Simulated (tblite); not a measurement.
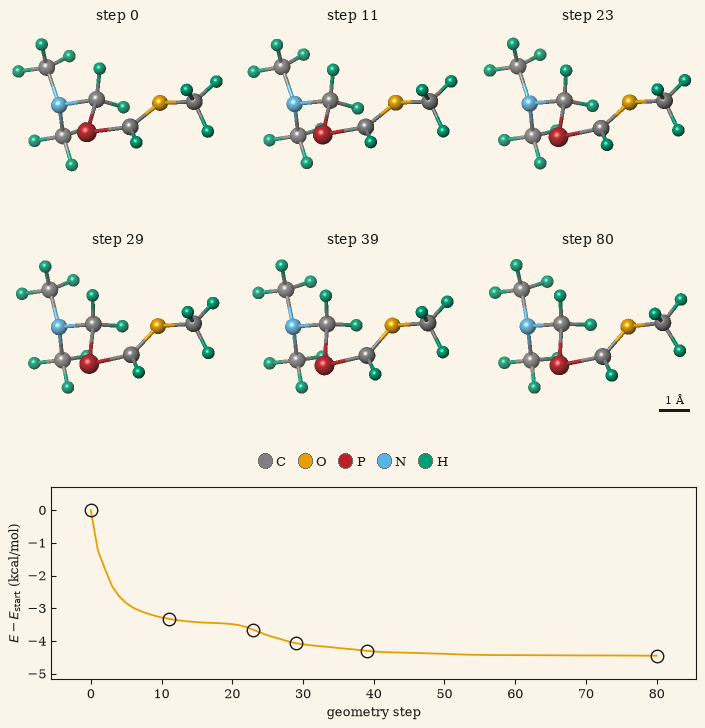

Frames of a relaxation of C5H12NOP, marked on the history of the run. Style: ball-and-stick. Shown from a free direction.

Theory: tblite 0.8.0, GFN2-xTB geometry optimisation, gas phase. 

Describe the path.

Answer. The energy falls by 4.45 kcal/mol in 80 geometry steps. An H atom moves most after the best rigid fit: 0.47 Å. Largest moves by element: H 0.47 Å, P 0.32 Å, C 0.24 Å, N 0.11 Å, O 0.07 Å. Near-neighbour distances that change, for instance: C–H 1.108 → 1.084 Å, C–N 1.470 → 1.447 Å, C–H 1.090 → 1.102 Å, C–O 1.347 → 1.357 Å. Among the angles between lasting bonds that change: P–C–N 99.6° → 110.0°, P–C–H 114.9° → 109.4°, C–N–C 108.7° → 111.8°. Groups turn about C–N by about 20°. The run took 0.6 s on 1 thread of Arm Neoverse V1 (shared host). From step 0 to 11: an H atom moves most (0.11 Å), energy −3.32 kcal/mol. From step 11 to 23: an H atom moves most (0.14 Å), energy −0.34 kcal/mol. From step 23 to 29: an H atom moves most (0.16 Å), energy −0.41 kcal/mol. From step 29 to 39: an H atom moves most (0.12 Å), energy −0.23 kcal/mol. From step 39 to 80: an H atom moves most (0.11 Å), energy −0.15 kcal/mol.

```json
{"step": "0", "E − E(0), kcal/mol": "0.00"}
{"step": "1", "E − E(0), kcal/mol": "-1.23"}
{"step": "2", "E − E(0), kcal/mol": "-1.80"}
{"step": "3", "E − E(0), kcal/mol": "-2.32"}
{"step": "4", "E − E(0), kcal/mol": "-2.63"}
{"step": "5", "E − E(0), kcal/mol": "-2.84"}
{"step": "6", "E − E(0), kcal/mol": "-2.98"}
{"step": "7", "E − E(0), kcal/mol": "-3.09"}
{"step": "8", "E − E(0), kcal/mol": "-3.16"}
{"step": "9", "E − E(0), kcal/mol": "-3.23"}
{"step": "10", "E − E(0), kcal/mol": "-3.28"}
{"step": "14", "E − E(0), kcal/mol": "-3.41"}
{"step": "17", "E − E(0), kcal/mol": "-3.45"}
{"step": "21", "E − E(0), kcal/mol": "-3.52"}
{"step": "25", "E − E(0), kcal/mol": "-3.83"}
{"step": "28", "E − E(0), kcal/mol": "-4.02"}
{"step": "32", "E − E(0), kcal/mol": "-4.15"}
{"step": "36", "E − E(0), kcal/mol": "-4.23"}
{"step": "39", "E − E(0), kcal/mol": "-4.30"}
{"step": "43", "E − E(0), kcal/mol": "-4.35"}
{"step": "47", "E − E(0), kcal/mol": "-4.37"}
{"step": "51", "E − E(0), kcal/mol": "-4.40"}
{"step": "54", "E − E(0), kcal/mol": "-4.42"}
{"step": "58", "E − E(0), kcal/mol": "-4.43"}
{"step": "62", "E − E(0), kcal/mol": "-4.44"}
{"step": "65", "E − E(0), kcal/mol": "-4.44"}
{"step": "69", "E − E(0), kcal/mol": "-4.44"}
{"step": "73", "E − E(0), kcal/mol": "-4.44"}
{"step": "76", "E − E(0), kcal/mol": "-4.45"}
{"step": "80", "E − E(0), kcal/mol": "-4.45"}
```
